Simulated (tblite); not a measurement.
# C6H14AlFS: the cost of one run

Computed with tblite 0.8.0 and PySCF 2.14.0, with density-fitted response routines of our own, on a single molecule in the gas phase. Atoms are numbered from 0 throughout.

## Step 1: The molecule as given

23 atoms, charge 0, multiplicity 1; geometry from: force field or distance geometry start.

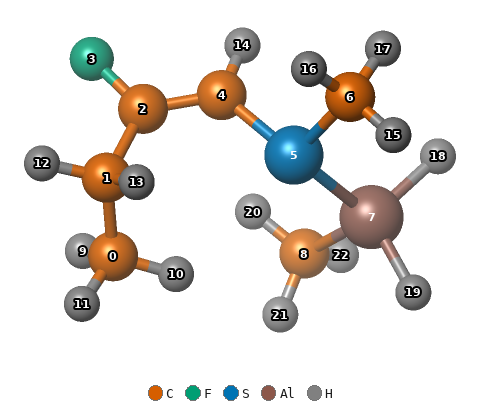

The starting geometry (carbon orange, fluorine teal, sulfur blue, aluminium brown, hydrogen grey), atoms numbered.

## Step 2: Relaxing the molecule with GFN2-xTB

The job: settings as JSON, then the geometry in Å.

```
{"job": {"kind": "relax", "xc": "GFN2-xTB", "basis": "xTB"}, "charge": 0, "multiplicity": 1}
C     -2.022000     1.399300    -0.399700
C     -2.416900     0.078200     0.239100
C     -1.512800    -0.244000     1.428600
F     -2.016300    -0.027100     2.666900
C     -0.280500    -0.736900     1.310000
S      0.463100    -1.092000    -0.253200
C      0.856000    -2.817400    -0.379700
Al     2.250600     0.218100    -0.574500
C      1.852400     2.043300     0.091100
H     -2.070000     2.219700     0.355800
H     -1.015000     1.349100    -0.836200
H     -2.751400     1.632900    -1.211900
H     -3.466500     0.150300     0.616500
H     -2.371500    -0.746500    -0.503500
H      0.294700    -0.929000     2.201000
H      1.284600    -3.030000    -1.363500
H     -0.069100    -3.413700    -0.237700
H      1.588400    -3.099500     0.409500
H      3.492300    -0.381900     0.221900
H      2.582400     0.276700    -2.132700
H      1.143400     1.991500     0.952100
H      1.383400     2.645300    -0.721400
H      2.795800     2.540400     0.428400
```

Started as:

```console
$ OMP_NUM_THREADS=1 python probes_run.py task.json out
```

One launch serves the whole session: the jobs run in the order shown.

Q: Estimate the wall time and peak memory of this first job on 1 thread of Intel Xeon at 2.50GHz, shared host.

About 3.1 s, with a peak of 0.18 GiB.
